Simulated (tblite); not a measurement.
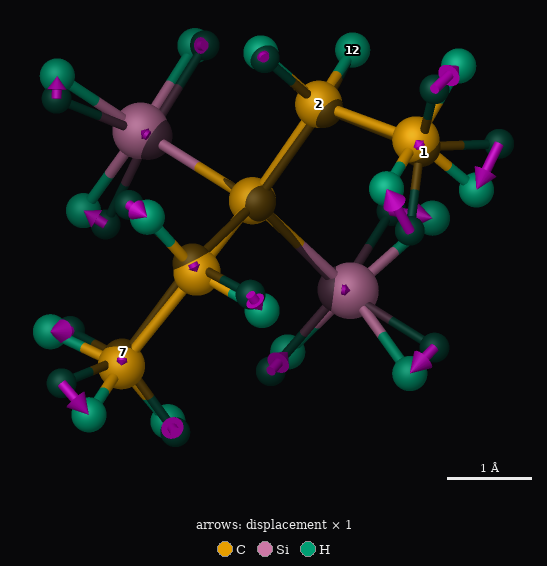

This is a relaxation of C5H16Si2. The starting structure is drawn faded, the final one solid; purple arrows show the displacements, at their true length. The two geometries are superimposed by the best rigid fit.

Style: ball-and-stick. Shown from a free direction.

All numbers below come from GFN2-xTB geometry optimisation, gas phase (tblite). 

Q: Atoms of which element are displaced furthest, and by how much?

A: Hydrogen: up to 0.72 Å, against 0.12 Å for carbon.

Q: What happened in the run?

A: The energy falls by 55.3 kJ/mol in 116 geometry steps. The largest move after the best rigid fit is that of an H atom, 0.72 Å. By element the largest moves are H 0.72 Å, C 0.12 Å, Si 0.11 Å. Some distances before and after: C–Si 1.850 → 1.915 Å, C–C 1.478 → 1.536 Å, C–C 1.510 → 1.542 Å, C–H 1.125 → 1.096 Å. Bond angles that change, for instance: Si–C–Si 103.7° → 110.0°, C–Si–H 107.7° → 112.8°, H–Si–H 113.2° → 108.2°. Among other motions, groups turn about C–C by about 35°, C–Si by about 20°. The run took 3.3 s on 1 thread of Intel(R) Xeon(R) Processor @ 2.50GHz, on a shared host.
